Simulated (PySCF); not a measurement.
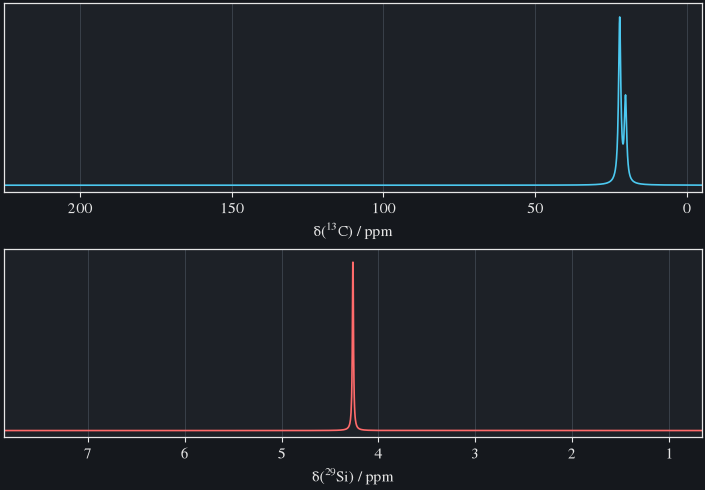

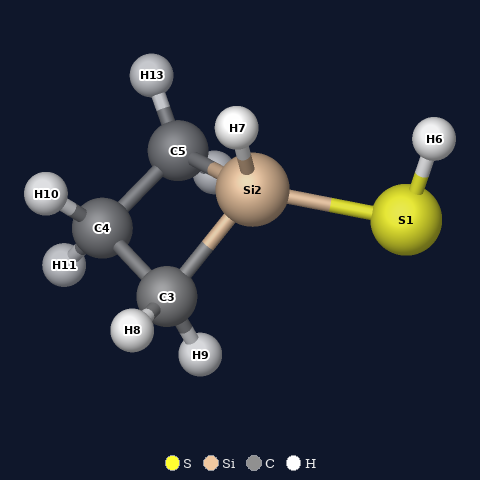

Spectrum and numbered structure of C₃H₈SSi, SMILES S[SiH]1CCC1. GIAO shifts, mPW1PW91/pcSseg-2 in PySCF, at a PBE0-D3(BJ)/def2-SVP geometry (no frequency check), against TMS for ¹³C and TMS for ²⁹Si computed at the same level. Gas phase, fully decoupled, line heights follow the number of nuclei, widths are arbitrary (no quadrupolar broadening); values of one conformer, averaged over nuclei that symmetry, rotation about single bonds or ring flips exchange, these motions taken as fast; other conformers aren't averaged in.

> Assign the ¹³C signals to the numbered atoms.

```tsv
δ (ppm)	nuclei	atoms
22.0	2	C3, C5
20.1	1	C4
```

The order of signals that lie close, as those under 2 ppm apart, is within the error of the method.

> Where does the ²⁹Si line lie?

At 4.3 ppm (Si2).

Timing: the mPW1PW91/pcSseg-2 NMR shielding run behind this (13 atoms in its input) took 81 s of wall time on one thread of Arm Neoverse N1, with a peak memory of 1.2 GiB. The host was shared with other jobs, which can slow a run.
